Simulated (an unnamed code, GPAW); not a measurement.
## BN in line between two Rh chains: current against bias, fitted and tested on a withheld row

System: BN in line between two Rh chains, 16 Rh, 1 B and 1 N in the cell. Cell as run: a = 9.000, b = 9.000, c = 39.425 Å, angles 90.0, 90.0, 90.0°, 18 atoms.

Method: unnamed-code plane waves; relaxation of the junction with the lead ends held; GPAW LCAO, PAW setups; Landauer transmission from Green's functions with principal layers (ASE), zero bias (GPAW 26.7.0). Settings shared by all rows: DZP basis, PBE, grid spacing 0.18 Å, smearing width 0.1 eV, energies (-2, 2, 0.025) eV, broadening 0.0001 eV, 1×1×2 SCF mesh, 10 k-points along the leads, period 11.5 Å, temperature 300 K. The run had no spin polarisation, so a magnetic state, which chains and small molecules with open shells often have, wasn't tested. The currents use the zero-bias T(E) throughout, which holds only while the bias is small against the distance to the nearest feature.

Current through one cell, from the zero-bias transmission. not self-consistent under bias; the bias window is split evenly.

Computed values, one withheld:

```csv
bias (V),current (μA)
0.1,10.8
0.2,21.4
0.5,50.8
1,93.2
1.5,?
2,173.7
```

Fit the rows given and predict the current at bias = 1.5 V.

**Law.** With a transmission fixed at zero bias and a window split evenly, the current is odd in the bias: the first term is the conductance and the next ones follow the change of the transmission across the window. In symbols, I = c1 V + c3 V³ + c5 V⁵, with current in μA.

**Fit.** Least squares on 5 rows gives c1 = 105.775, c3 = -15.239 and c5 = 2.627.

```
bias (V)  computed     fit  computed − fit
     0.1      10.8   10.56            0.24
     0.2      21.4   21.03            0.37
     0.5      50.8   51.06           -0.26
       1      93.2   93.16            0.04
       2     173.7  173.70            0.00
```

In this fit the linear term is a conductance of 1.37 G₀ (G₀ = 77.48 μS).

**Prediction.** At bias = 1.5 V the law predicts 127.18 μA. The computed value is 136.4 μA, 9.22 above the prediction (7.2 % of it). The row lies between fitted rows, so this is an interpolation. The miss is 40 times the rms residual of the fit, 0.23.

So the prediction fails: the law follows the fitted rows but not this one.

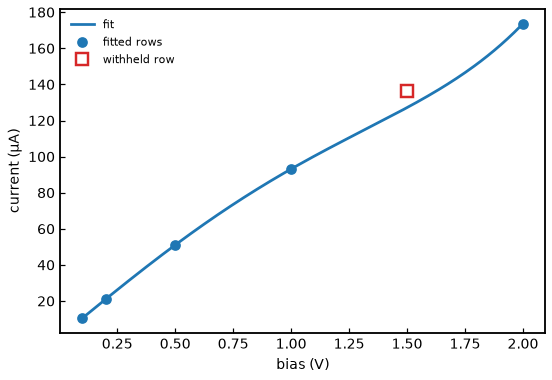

The rows, the fitted law and the withheld row.

Cost of the run (GPAW, transmission, PBE, LCAO, BRh16N, 18 atoms, k-mesh 1×1×2, basis dzp, transverse mesh 1×1): 6.7 min of wall time on 1 thread of Intel Xeon 6975P-C (Granite Rapids), shared host.

[Logs are printed without paths, hosts, clocks, repeated set-up lines and the standing remarks that a program may print on its own settings, such as how far it seeks lower states.]

[Hosts, paths, dates, database ids (printed as entryN), source tags and the programs' standing remarks are cut or masked in the printed files.]
